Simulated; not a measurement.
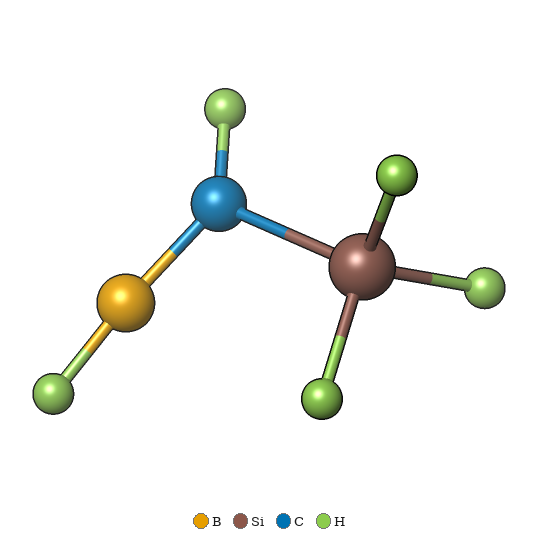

Ball-and-stick drawing of a structure.

Computed geometry: PBE0-D4/def2-TZVP optimisation. No frequency run is at hand to confirm it as a minimum.

What is the molecular formula?

CH5BSi, 8 atoms: 1 carbon, 5 hydrogen, 1 boron and 1 silicon.

Give the symmetry (Schoenflies symbol).

Cs.

Count the bonded pairs by element.

3 Si–H, 1 C–H, 1 C–Si, 1 B–H, 1 C–B. Sticks follow a distance rule.

How many atoms are distinct by symmetry?

7: 1 B, 1 Si, 1 C, 1 H, 1 H, 2 H, 1 H.

Cost: the PBE0-D4/def2-TZVP run behind this (8 atoms in its input) needed 15 s of wall time on 2 threads of Arm Neoverse V1. The host was shared, so the time is rough. The program was a development build.
